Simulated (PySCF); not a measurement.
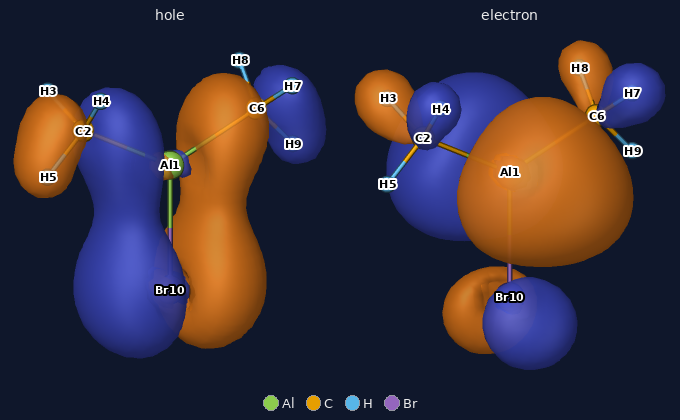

Figure. AlMe2Br (C$_{2}$H$_{6}$AlBr). Leading natural transition orbital pair of S₃ (TDA singlet states); the surfaces enclose about 78 % of each orbital's density.

Method: CAM-B3LYP/aug-cc-pVDZ; geometry: GFN2-xTB; program: PySCF. No frequency check shows the geometry to be a minimum. GFN2-xTB bond lengths at metals and heavier atoms can be off by up to 0.1 Å and shapes distorted, which carries into these values.

Input script:

```python
import numpy as np
from pyscf import gto, scf, dft, tdscf
from pyscf.scf import atom_ks, atom_hf
from scipy.linalg import block_diag

def solve(mol, dm0=None, hcore=None):
    mf = (dft.UKS if mol.spin else dft.RKS)(mol, xc='camb3lyp')
    mf.grids.level = 3
    mf = mf.density_fit(auxbasis='def2-universal-jkfit')
    mf.conv_tol, mf.max_cycle = 1e-8, 80
    if hcore is not None:
        mf.get_hcore = lambda *args: hcore
    mf.kernel(dm0)
    if not mf.converged:
        mf = mf.newton().run(mf.mo_coeff, mf.mo_occ, max_cycle=30)
    assert mf.converged, 'SCF not converged'
    return mf

mol = gto.M(atom='''
Al    -0.96355     0.00004    -0.00034
C     -1.80082    -1.80105     0.00059
H     -2.36831    -1.99864    -0.91498
H     -2.50716    -1.93423     0.82638
H     -1.05180    -2.59829     0.08736
C     -1.80122     1.80076    -0.00024
H     -2.36865     1.99822     0.91539
H     -2.50769     1.93378    -0.82595
H     -1.05239     2.59817    -0.08710
Br     1.31413     0.00006     0.00004
''', basis='aug-cc-pvdz', charge=0, spin=0, verbose=4)
mf = solve(mol)
td = mf.TDA()
td.nstates, td.singlet, td.conv_tol = 5, True, 1e-5
td.kernel()
td.analyze()
x, y = np.array([p[0] for p in td.xy]), np.array([p[1] + 0 * p[0] for p in td.xy])
f, mu = td.oscillator_strength(), td.transition_dipole()
nto = [td.get_nto(state=i + 1, verbose=4) for i in range(len(td.e))]
# spherically averaged free atoms, for the promolecule
atm = atom_ks.get_atm_nrks(mol, xc='camb3lyp')
pro = block_diag(*[(atm[a[0]][2] * atm[a[0]][3]) @ atm[a[0]][2].T for a in mol._atom])
np.savez('result.npz', e=td.e, f=f, ok=td.converged, w=[n[0] for n in nto], nto=[n[1] for n in nto], x=x, y=y, c=mf.mo_coeff, occ=mf.mo_occ, eps=mf.mo_energy, pro=pro, mu=mu)
```

Command:

```sh
OMP_NUM_THREADS=1 python input.py
```

The run took 14 min on 1 thread of Intel(R) Xeon(R) Processor @ 2.50GHz (Skylake/Cascade Lake) (shared host), peak memory 0.85 GiB.

Q: Give its energy and the atoms that hole and electron lie on.

A: 6.57 eV (189 nm), f = 0.000 (dark); the leading pair carries 99 %; hole on Br10 (55 %), Al1 (14 %) and C2 and C6 (11 % each), electron on Al1 (62 %), Br10 (15 %) and C2 and C6 (6 % each); their centroids lie 0.9 Å apart; S₂ lies within 0.1 eV of it. In canonical orbitals it is mainly HOMO−2 → LUMO+1 (88 %). The HOMO–LUMO gap is 9.03 eV.
